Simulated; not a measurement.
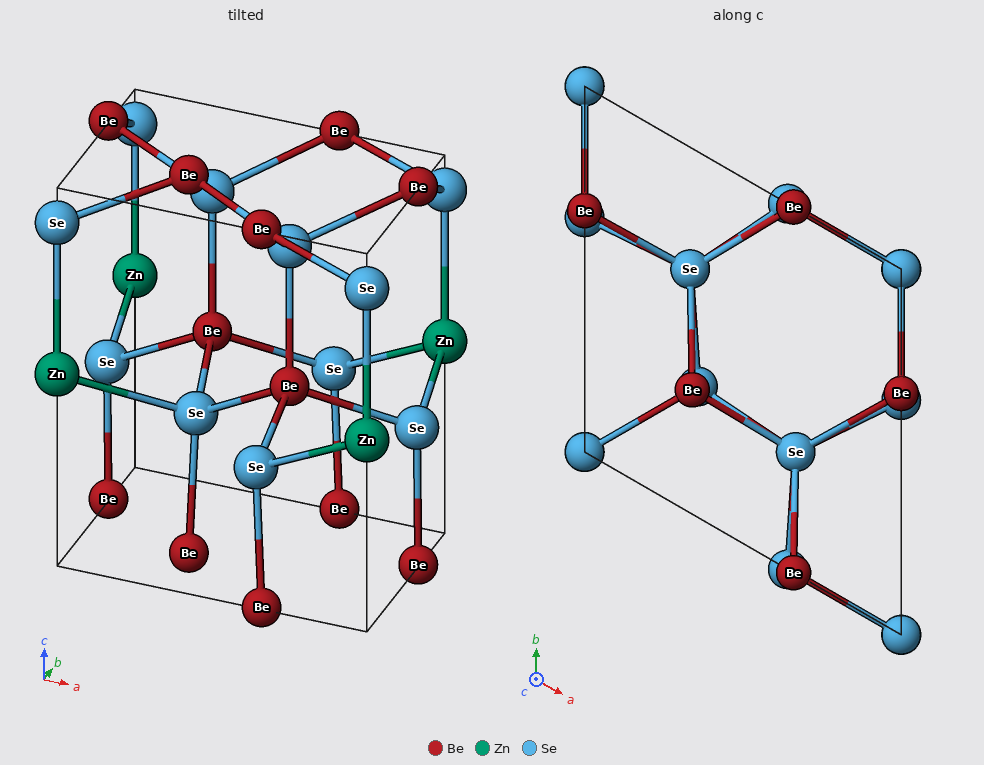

The image is a ball-and-stick drawing of a crystal, viewed slightly off an axis and along the c axis. The lines enclose the conventional unit cell; boundary atoms appear with their images.

Be5ZnSe6, space group P31m (No. 157), a = 6.435 Å, b = 6.435 Å, c = 6.118 Å, α = 90.00°, β = 90.00°, γ = 120.00°. Source of the structure: a structure type filled with these elements by a generator (whether the compound takes this form wasn't checked). Earlier steps of the study, as a rule a relaxation of our own, may have changed the cell and positions, so they can lie some per cent off the listed ones. It went into a calculation with the program.

This one geometry was computed with an electronic-structure code (DFT, plane waves, PAW) at three levels of theory: PBE, PBEsol and r2SCAN.

**Which level gives the highest pressure at this volume, and what does that say about its equilibrium volume?**

Highest: PBE (0.0 GPa), which points to the largest equilibrium volume. Lowest, with the smallest volume: PBEsol (-2.4 GPa). Levels within 0.5 GPa of each other can't be told apart.

**How does the band gap change with the level of theory?**

PBEsol: a gap of 2.86 eV, indirect; PBE: a gap of 2.96 eV, indirect; r2SCAN: a gap of 3.46 eV, indirect.

**Collect the results in a table.**

| level | cutoff (eV) | k-mesh of the run's cell | gap (eV) | pressure (GPa) |
| --- | --- | --- | --- | --- |
| PBE | 420 | 6×6×4 | 2.96 | 0.0 |
| PBEsol | 420 | 6×6×4 | 2.86 | -2.4 |
| r2SCAN | 500 | 6×6×4 | 3.46 | -1.0 |

Gaps are taken on the k-mesh, the band path or extra points of each run.

Wall times with 12 atoms in the input: PBE single point, 74 s; PBEsol single point, 77 s; r2SCAN single point, 1.9 min. They ran on 4 threads of Arm Neoverse V2. Launch command: `dft run input.yaml --threads 4 --pin off --max-ram 8192MiB --backend cpu --events-out ev --progress --plain --runs-dir out`. The times give a sense of scale, and aren't a controlled comparison. The hosts were shared, and the program was a development build.
